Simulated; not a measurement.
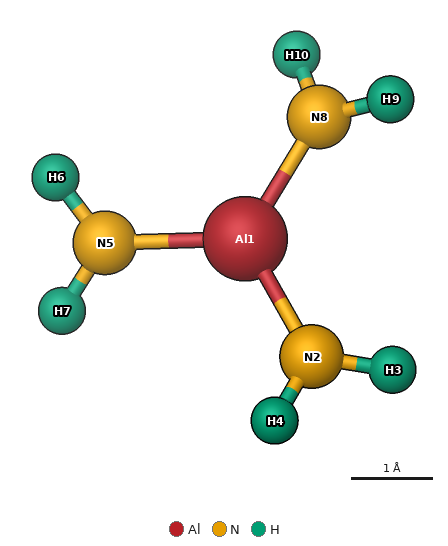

**Figure 1.** The starting structure (ball-and-stick view, seen at a tilt; atoms are numbered from 1 in the order of the input). Sticks mark near contacts.

Molecular dynamics of AlN$_{3}$H$_{6}$ (part 1 of 3)

- system: AlN$_{3}$H$_{6}$
- method: RKS PBE-D4/def2-SVP

It belongs to a series of runs on one base structure; here: dynamics from the start. Figures and captions count atoms from 1; the log counts them from 0 in places.

## The input
```yaml
crystal:
  periodic: [false, false, false]
  atoms:
    - { symbol: Al, position_ang: [0.001127, 0.00016, -0.000668] }
    - { symbol: "N", position_ang: [-0.003712, 0.044848, 1.786994] }
    - { symbol: H, position_ang: [-0.810888, 0.28008, 2.366339] }
    - { symbol: H, position_ang: [0.798279, -0.165135, 2.382933] }
    - { symbol: "N", position_ang: [1.544439, 0.127003, -0.895184] }
    - { symbol: H, position_ang: [1.69404, -0.183921, -1.856149] }
    - { symbol: H, position_ang: [2.409317, 0.521338, -0.522504] }
    - { symbol: "N", position_ang: [-1.539528, -0.171466, -0.892437] }
    - { symbol: H, position_ang: [-2.405858, -0.544431, -0.501468] }
    - { symbol: H, position_ang: [-1.687217, 0.091525, -1.867856] }
basis:
  gaussian: { orbitals: def2-SVP }
hamiltonian:
  xc: pbe
  dispersion: d4
md:
  timestep: 1.0
  n_steps: 150
  ensemble: nvt_langevin
  temperature: 1000.0
  initial_velocities: maxwell_boltzmann
  seed: 182866
  friction: 0.001
```

Launched with:
```bash
dft run input.yaml --threads 2 --pin off --max-ram 3072MiB --backend cpu --events-out ev --progress --plain --runs-dir out
```

## Output
```
Engine: dft, x86_64-unknown-linux-gnu
Functional definition: PBE
  parameter kappa = 0.804
  parameter beta = 0.06672455060314922
  exchange = pbe_x(kappa = kappa, mu = beta*pi^2/3)
  correlation = pbe_c(beta = beta)
1057 factors; their error is unknown
mean field evaluation 1: about -11128.8194 eV, gradient 1.1e2 eV
mean field evaluation 2: about -11069.9961 eV, gradient 1.8e2 eV
mean field evaluation 4: about -11152.6884 eV, gradient 1.5e0 eV
mean field evaluation 8: about -11152.6944 eV, gradient 4.6e-2 eV
mean field evaluation 16: about -11152.6407 eV, gradient 6.9e-6 eV
mean field -11152.64066662 eV, -409.8519849669 hartree, gradient 6.9e-6 eV, S^2 0.000000; 0 other end points of the search recorded, 0 dependent functions left out
the calculation of the forces begins
reference -11152.64070884 eV, -409.8519865185 hartree; 20, 20 occupied and 70, 70 virtual orbitals, 1057 factors
md step     0: t =     0.00 fs  T =   900.0 K  F+E_penalty+E_count = -11152.80019175 eV  E_kin = 1.163340 eV  (25 SCF iters)
these checks for a lower state are left out or cut short: starts, cluster_reference, orbital_swaps, neighbouring_geometries, increment
1057 factors; their error is unknown
mean field -11152.44456949 eV, -409.8447785302 hartree, gradient 8.3e-6 eV, S^2 0.000000; 0 other end points of the search recorded, 0 dependent functions left out
the calculation of the forces begins
reference -11152.44461141 eV, -409.8447800709 hartree; 20, 20 occupied and 70, 70 virtual orbitals, 1057 factors
md step     1: t =     1.00 fs  T =   764.7 K  F+E_penalty+E_count = -11152.60478649 eV  E_kin = 0.988421 eV  (29 SCF iters, 3 dispersion substeps)
[... from here on the SCF iterations and repeated set-up lines of each step are left out, up to the last step ...]
md step     2: t =     2.00 fs  T =   564.7 K  F+E_penalty+E_count = -11152.32350173 eV  E_kin = 0.729937 eV  (30 SCF iters, 3 dispersion substeps)
md step     3: t =     3.00 fs  T =   602.4 K  F+E_penalty+E_count = -11152.36680530 eV  E_kin = 0.778664 eV  (29 SCF iters, 3 dispersion substeps)
md step     4: t =     4.00 fs  T =   725.8 K  F+E_penalty+E_count = -11152.54891052 eV  E_kin = 0.938125 eV  (29 SCF iters, 3 dispersion substeps)
md step     5: t =     5.00 fs  T =   731.1 K  F+E_penalty+E_count = -11152.53477603 eV  E_kin = 0.944970 eV  (29 SCF iters, 3 dispersion substeps)
md step     6: t =     6.00 fs  T =   578.1 K  F+E_penalty+E_count = -11152.29057972 eV  E_kin = 0.747297 eV  (29 SCF iters, 3 dispersion substeps)
md step     7: t =     7.00 fs  T =   407.6 K  F+E_penalty+E_count = -11152.03608620 eV  E_kin = 0.526834 eV  (29 SCF iters, 3 dispersion substeps)
md step     8: t =     8.00 fs  T =   473.6 K  F+E_penalty+E_count = -11152.15391003 eV  E_kin = 0.612214 eV  (29 SCF iters, 3 dispersion substeps)
md step     9: t =     9.00 fs  T =   674.6 K  F+E_penalty+E_count = -11152.43034164 eV  E_kin = 0.871981 eV  (30 SCF iters, 3 dispersion substeps)
md step    10: t =    10.00 fs  T =   598.6 K  F+E_penalty+E_count = -11152.34203082 eV  E_kin = 0.773789 eV  (29 SCF iters, 3 dispersion substeps)
md step    11: t =    11.00 fs  T =   385.5 K  F+E_penalty+E_count = -11152.01064258 eV  E_kin = 0.498261 eV  (28 SCF iters, 3 dispersion substeps)
md step    12: t =    12.00 fs  T =   336.8 K  F+E_penalty+E_count = -11151.94123371 eV  E_kin = 0.435348 eV  (29 SCF iters, 3 dispersion substeps)
md step    13: t =    13.00 fs  T =   497.4 K  F+E_penalty+E_count = -11152.15804501 eV  E_kin = 0.642943 eV  (30 SCF iters, 3 dispersion substeps)
md step    14: t =    14.00 fs  T =   611.3 K  F+E_penalty+E_count = -11152.31773669 eV  E_kin = 0.790176 eV  (29 SCF iters, 3 dispersion substeps)
md step    15: t =    15.00 fs  T =   570.8 K  F+E_penalty+E_count = -11152.27075757 eV  E_kin = 0.737767 eV  (30 SCF iters, 3 dispersion substeps)
md step    16: t =    16.00 fs  T =   448.9 K  F+E_penalty+E_count = -11152.07284425 eV  E_kin = 0.580207 eV  (29 SCF iters, 3 dispersion substeps)
md step    17: t =    17.00 fs  T =   446.5 K  F+E_penalty+E_count = -11152.04196341 eV  E_kin = 0.577142 eV  (28 SCF iters, 3 dispersion substeps)
md step    18: t =    18.00 fs  T =   650.5 K  F+E_penalty+E_count = -11152.33990347 eV  E_kin = 0.840884 eV  (28 SCF iters, 3 dispersion substeps)
md step    19: t =    19.00 fs  T =   756.0 K  F+E_penalty+E_count = -11152.48142579 eV  E_kin = 0.977226 eV  (29 SCF iters, 3 dispersion substeps)
md step    20: t =    20.00 fs  T =   625.0 K  F+E_penalty+E_count = -11152.27814433 eV  E_kin = 0.807837 eV  (29 SCF iters, 3 dispersion substeps)
md step    21: t =    21.00 fs  T =   492.9 K  F+E_penalty+E_count = -11152.11646312 eV  E_kin = 0.637066 eV  (28 SCF iters, 3 dispersion substeps)
md step    22: t =    22.00 fs  T =   556.7 K  F+E_penalty+E_count = -11152.21595709 eV  E_kin = 0.719640 eV  (29 SCF iters, 3 dispersion substeps)
md step    23: t =    23.00 fs  T =   664.5 K  F+E_penalty+E_count = -11152.37456324 eV  E_kin = 0.858883 eV  (29 SCF iters, 3 dispersion substeps)
md step    24: t =    24.00 fs  T =   668.6 K  F+E_penalty+E_count = -11152.37854115 eV  E_kin = 0.864241 eV  (30 SCF iters, 3 dispersion substeps)
md step    25: t =    25.00 fs  T =   505.6 K  F+E_penalty+E_count = -11152.16642164 eV  E_kin = 0.653570 eV  (29 SCF iters, 3 dispersion substeps)
md step    26: t =    26.00 fs  T =   352.2 K  F+E_penalty+E_count = -11151.94444269 eV  E_kin = 0.455212 eV  (30 SCF iters, 3 dispersion substeps)
md step    27: t =    27.00 fs  T =   450.4 K  F+E_penalty+E_count = -11152.07654871 eV  E_kin = 0.582160 eV  (28 SCF iters, 3 dispersion substeps)
md step    28: t =    28.00 fs  T =   614.5 K  F+E_penalty+E_count = -11152.30391976 eV  E_kin = 0.794247 eV  (30 SCF iters, 3 dispersion substeps)
md step    29: t =    29.00 fs  T =   534.4 K  F+E_penalty+E_count = -11152.18327762 eV  E_kin = 0.690815 eV  (30 SCF iters, 3 dispersion substeps)
md step    30: t =    30.00 fs  T =   320.6 K  F+E_penalty+E_count = -11151.87558408 eV  E_kin = 0.414464 eV  (30 SCF iters, 3 dispersion substeps)
md step    31: t =    31.00 fs  T =   256.8 K  F+E_penalty+E_count = -11151.80312499 eV  E_kin = 0.331995 eV  (30 SCF iters, 3 dispersion substeps)
md step    32: t =    32.00 fs  T =   396.8 K  F+E_penalty+E_count = -11151.98787338 eV  E_kin = 0.512897 eV  (30 SCF iters, 3 dispersion substeps)
md step    33: t =    33.00 fs  T =   507.0 K  F+E_penalty+E_count = -11152.13015232 eV  E_kin = 0.655366 eV  (30 SCF iters, 3 dispersion substeps)
md step    34: t =    34.00 fs  T =   445.0 K  F+E_penalty+E_count = -11152.04033292 eV  E_kin = 0.575181 eV  (30 SCF iters, 3 dispersion substeps)
md step    35: t =    35.00 fs  T =   279.2 K  F+E_penalty+E_count = -11151.79516715 eV  E_kin = 0.360936 eV  (30 SCF iters, 3 dispersion substeps)
md step    36: t =    36.00 fs  T =   256.9 K  F+E_penalty+E_count = -11151.74356943 eV  E_kin = 0.332027 eV  (29 SCF iters, 3 dispersion substeps)
md step    37: t =    37.00 fs  T =   469.4 K  F+E_penalty+E_count = -11152.05339687 eV  E_kin = 0.606803 eV  (28 SCF iters, 3 dispersion substeps)
md step    38: t =    38.00 fs  T =   598.0 K  F+E_penalty+E_count = -11152.24766566 eV  E_kin = 0.772952 eV  (29 SCF iters, 3 dispersion substeps)
md step    39: t =    39.00 fs  T =   475.2 K  F+E_penalty+E_count = -11152.05786459 eV  E_kin = 0.614262 eV  (29 SCF iters, 3 dispersion substeps)
md step    40: t =    40.00 fs  T =   324.4 K  F+E_penalty+E_count = -11151.82348481 eV  E_kin = 0.419337 eV  (29 SCF iters, 3 dispersion substeps)
md step    41: t =    41.00 fs  T =   421.0 K  F+E_penalty+E_count = -11151.94642023 eV  E_kin = 0.544137 eV  (29 SCF iters, 3 dispersion substeps)
md step    42: t =    42.00 fs  T =   604.5 K  F+E_penalty+E_count = -11152.22379441 eV  E_kin = 0.781344 eV  (28 SCF iters, 3 dispersion substeps)
md step    43: t =    43.00 fs  T =   660.5 K  F+E_penalty+E_count = -11152.29942126 eV  E_kin = 0.853754 eV  (29 SCF iters, 3 dispersion substeps)
md step    44: t =    44.00 fs  T =   516.4 K  F+E_penalty+E_count = -11152.12553248 eV  E_kin = 0.667537 eV  (29 SCF iters, 3 dispersion substeps)
md step    45: t =    45.00 fs  T =   385.5 K  F+E_penalty+E_count = -11151.92742804 eV  E_kin = 0.498336 eV  (30 SCF iters, 3 dispersion substeps)
md step    46: t =    46.00 fs  T =   514.2 K  F+E_penalty+E_count = -11152.08231580 eV  E_kin = 0.664626 eV  (30 SCF iters, 3 dispersion substeps)
md step    47: t =    47.00 fs  T =   737.3 K  F+E_penalty+E_count = -11152.43163376 eV  E_kin = 0.952970 eV  (29 SCF iters, 3 dispersion substeps)
md step    48: t =    48.00 fs  T =   768.0 K  F+E_penalty+E_count = -11152.45144816 eV  E_kin = 0.992697 eV  (28 SCF iters, 3 dispersion substeps)
md step    49: t =    49.00 fs  T =   555.2 K  F+E_penalty+E_count = -11152.11800975 eV  E_kin = 0.717702 eV  (29 SCF iters, 3 dispersion substeps)
md step    50: t =    50.00 fs  T =   460.3 K  F+E_penalty+E_count = -11151.96713011 eV  E_kin = 0.594936 eV  (28 SCF iters, 3 dispersion substeps)
md step    51: t =    51.00 fs  T =   625.8 K  F+E_penalty+E_count = -11152.20780528 eV  E_kin = 0.808971 eV  (29 SCF iters, 3 dispersion substeps)
md step    52: t =    52.00 fs  T =   757.4 K  F+E_penalty+E_count = -11152.40122893 eV  E_kin = 0.979030 eV  (29 SCF iters, 3 dispersion substeps)
md step    53: t =    53.00 fs  T =   670.6 K  F+E_penalty+E_count = -11152.30508067 eV  E_kin = 0.866832 eV  (27 SCF iters, 3 dispersion substeps)
md step    54: t =    54.00 fs  T =   500.6 K  F+E_penalty+E_count = -11152.02913120 eV  E_kin = 0.647064 eV  (30 SCF iters, 3 dispersion substeps)
md step    55: t =    55.00 fs  T =   459.7 K  F+E_penalty+E_count = -11151.96532838 eV  E_kin = 0.594238 eV  (29 SCF iters, 3 dispersion substeps)
md step    56: t =    56.00 fs  T =   689.7 K  F+E_penalty+E_count = -11152.28958789 eV  E_kin = 0.891565 eV  (28 SCF iters, 3 dispersion substeps)
md step    57: t =    57.00 fs  T =   821.8 K  F+E_penalty+E_count = -11152.50259302 eV  E_kin = 1.062267 eV  (26 SCF iters, 3 dispersion substeps)
md step    58: t =    58.00 fs  T =   677.6 K  F+E_penalty+E_count = -11152.30452660 eV  E_kin = 0.875874 eV  (28 SCF iters, 3 dispersion substeps)
md step    59: t =    59.00 fs  T =   480.8 K  F+E_penalty+E_count = -11152.03042648 eV  E_kin = 0.621532 eV  (28 SCF iters, 3 dispersion substeps)
md step    60: t =    60.00 fs  T =   531.7 K  F+E_penalty+E_count = -11152.12136459 eV  E_kin = 0.687263 eV  (28 SCF iters, 3 dispersion substeps)
md step    61: t =    61.00 fs  T =   689.7 K  F+E_penalty+E_count = -11152.37715475 eV  E_kin = 0.891529 eV  (28 SCF iters, 3 dispersion substeps)
md step    62: t =    62.00 fs  T =   694.7 K  F+E_penalty+E_count = -11152.40223334 eV  E_kin = 0.897961 eV  (28 SCF iters, 3 dispersion substeps)
md step    63: t =    63.00 fs  T =   515.4 K  F+E_penalty+E_count = -11152.15291976 eV  E_kin = 0.666237 eV  (28 SCF iters, 3 dispersion substeps)
md step    64: t =    64.00 fs  T =   372.0 K  F+E_penalty+E_count = -11151.94030739 eV  E_kin = 0.480798 eV  (30 SCF iters, 3 dispersion substeps)
md step    65: t =    65.00 fs  T =   490.9 K  F+E_penalty+E_count = -11152.11737242 eV  E_kin = 0.634561 eV  (28 SCF iters, 3 dispersion substeps)
md step    66: t =    66.00 fs  T =   690.2 K  F+E_penalty+E_count = -11152.39992206 eV  E_kin = 0.892179 eV  (29 SCF iters, 3 dispersion substeps)
md step    67: t =    67.00 fs  T =   651.1 K  F+E_penalty+E_count = -11152.36410781 eV  E_kin = 0.841565 eV  (28 SCF iters, 3 dispersion substeps)
md step    68: t =    68.00 fs  T =   480.8 K  F+E_penalty+E_count = -11152.10680154 eV  E_kin = 0.621462 eV  (30 SCF iters, 3 dispersion substeps)
md step    69: t =    69.00 fs  T =   461.7 K  F+E_penalty+E_count = -11152.08162549 eV  E_kin = 0.596787 eV  (29 SCF iters, 3 dispersion substeps)
md step    70: t =    70.00 fs  T =   678.9 K  F+E_penalty+E_count = -11152.37157297 eV  E_kin = 0.877487 eV  (30 SCF iters, 3 dispersion substeps)
md step    71: t =    71.00 fs  T =   808.6 K  F+E_penalty+E_count = -11152.55759369 eV  E_kin = 1.045144 eV  (30 SCF iters, 3 dispersion substeps)
md step    72: t =    72.00 fs  T =   691.7 K  F+E_penalty+E_count = -11152.42164447 eV  E_kin = 0.894065 eV  (30 SCF iters, 3 dispersion substeps)
md step    73: t =    73.00 fs  T =   528.9 K  F+E_penalty+E_count = -11152.16860609 eV  E_kin = 0.683685 eV  (29 SCF iters, 3 dispersion substeps)
md step    74: t =    74.00 fs  T =   565.1 K  F+E_penalty+E_count = -11152.21290214 eV  E_kin = 0.730446 eV  (29 SCF iters, 3 dispersion substeps)
md step    75: t =    75.00 fs  T =   767.2 K  F+E_penalty+E_count = -11152.52105699 eV  E_kin = 0.991722 eV  (28 SCF iters, 3 dispersion substeps)
md step    76: t =    76.00 fs  T =   838.0 K  F+E_penalty+E_count = -11152.61374342 eV  E_kin = 1.083250 eV  (26 SCF iters, 3 dispersion substeps)
md step    77: t =    77.00 fs  T =   646.4 K  F+E_penalty+E_count = -11152.32826275 eV  E_kin = 0.835555 eV  (29 SCF iters, 3 dispersion substeps)
md step    78: t =    78.00 fs  T =   466.6 K  F+E_penalty+E_count = -11152.07240491 eV  E_kin = 0.603095 eV  (29 SCF iters, 3 dispersion substeps)
md step    79: t =    79.00 fs  T =   528.9 K  F+E_penalty+E_count = -11152.20398105 eV  E_kin = 0.683612 eV  (30 SCF iters, 3 dispersion substeps)
md step    80: t =    80.00 fs  T =   702.2 K  F+E_penalty+E_count = -11152.45407189 eV  E_kin = 0.907651 eV  (30 SCF iters, 3 dispersion substeps)
md step    81: t =    81.00 fs  T =   686.9 K  F+E_penalty+E_count = -11152.45244545 eV  E_kin = 0.887941 eV  (29 SCF iters, 3 dispersion substeps)
md step    82: t =    82.00 fs  T =   482.6 K  F+E_penalty+E_count = -11152.16895053 eV  E_kin = 0.623759 eV  (30 SCF iters, 3 dispersion substeps)
md step    83: t =    83.00 fs  T =   328.4 K  F+E_penalty+E_count = -11151.94010104 eV  E_kin = 0.424444 eV  (28 SCF iters, 3 dispersion substeps)
md step    84: t =    84.00 fs  T =   446.0 K  F+E_penalty+E_count = -11152.12084407 eV  E_kin = 0.576539 eV  (28 SCF iters, 3 dispersion substeps)
md step    85: t =    85.00 fs  T =   644.5 K  F+E_penalty+E_count = -11152.38393636 eV  E_kin = 0.833046 eV  (28 SCF iters, 3 dispersion substeps)
md step    86: t =    86.00 fs  T =   562.3 K  F+E_penalty+E_count = -11152.24715468 eV  E_kin = 0.726783 eV  (29 SCF iters, 3 dispersion substeps)
md step    87: t =    87.00 fs  T =   322.1 K  F+E_penalty+E_count = -11151.86372774 eV  E_kin = 0.416334 eV  (30 SCF iters, 3 dispersion substeps)
md step    88: t =    88.00 fs  T =   270.4 K  F+E_penalty+E_count = -11151.78294356 eV  E_kin = 0.349553 eV  (30 SCF iters, 3 dispersion substeps)
md step    89: t =    89.00 fs  T =   460.1 K  F+E_penalty+E_count = -11152.05202724 eV  E_kin = 0.594723 eV  (30 SCF iters, 3 dispersion substeps)
md step    90: t =    90.00 fs  T =   592.0 K  F+E_penalty+E_count = -11152.25729428 eV  E_kin = 0.765281 eV  (29 SCF iters, 3 dispersion substeps)
md step    91: t =    91.00 fs  T =   540.1 K  F+E_penalty+E_count = -11152.19206805 eV  E_kin = 0.698099 eV  (30 SCF iters, 3 dispersion substeps)
md step    92: t =    92.00 fs  T =   367.7 K  F+E_penalty+E_count = -11151.93880377 eV  E_kin = 0.475292 eV  (29 SCF iters, 3 dispersion substeps)
```

Cost: the PBE-D4/def2-SVP dynamics run behind this (10 atoms in its input) took 2.2 min of wall time on 2 threads of Intel Xeon 6975P-C (Granite Rapids), with a peak memory of 0.14 GiB. The host was shared, and the program was a development build.
